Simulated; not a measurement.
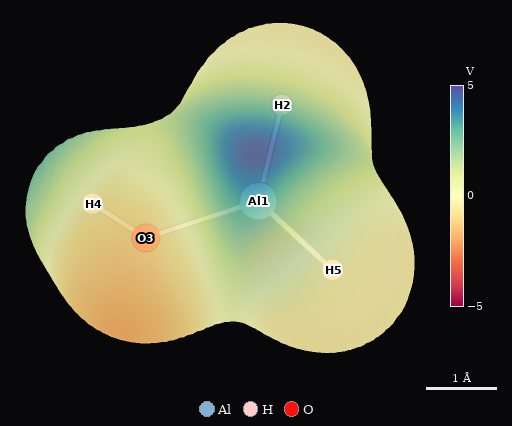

The picture shows: AlH₃O. The molecular electrostatic potential painted on the density surface at 0.004 e/bohr³, seen at a tilt; red is negative and blue positive.

Computed with an electronic-structure code, RKS BLYP/def2-SVP.

Input

```
crystal:
  periodic: [false, false, false]
  atoms:
    - { symbol: Al, position_ang: [0.163493, -0.060947, 0.176778] }
    - { symbol: H, position_ang: [0.691926, -0.139259, 1.630015] }
    - { symbol: O, position_ang: [1.786524, -0.4158, -0.345929] }
    - { symbol: H, position_ang: [2.382551, -0.522683, 0.41346] }
    - { symbol: H, position_ang: [-1.108994, 0.186789, -0.726823] }
basis:
  gaussian: { orbitals: def2-SVP }
hamiltonian:
  xc: blyp
relax:
  f_tol: 0.03
  max_steps: 50
output:
  orbitals: {}
```

Command:

```sh
dft run input.yaml --threads 1 --pin off --max-ram 2048MiB --backend cpu --events-out ev --progress --plain --runs-dir out
```

The fields are those of the run's last geometry, not of the input's.

Describe the electrostatic potential map.

Answer. The most negative region (about −1.8 V) lies over O3, the most positive (about +4.6 V) over Al1. O3 is a likely acceptor of a hydrogen bond.

Run time: the BLYP/def2-SVP relaxation behind this (5 atoms in its input) needed 5.9 s of wall time on one thread of Arm Neoverse V2, with a peak memory of 0.096 GiB. The host was shared with other jobs. The program was a development build.
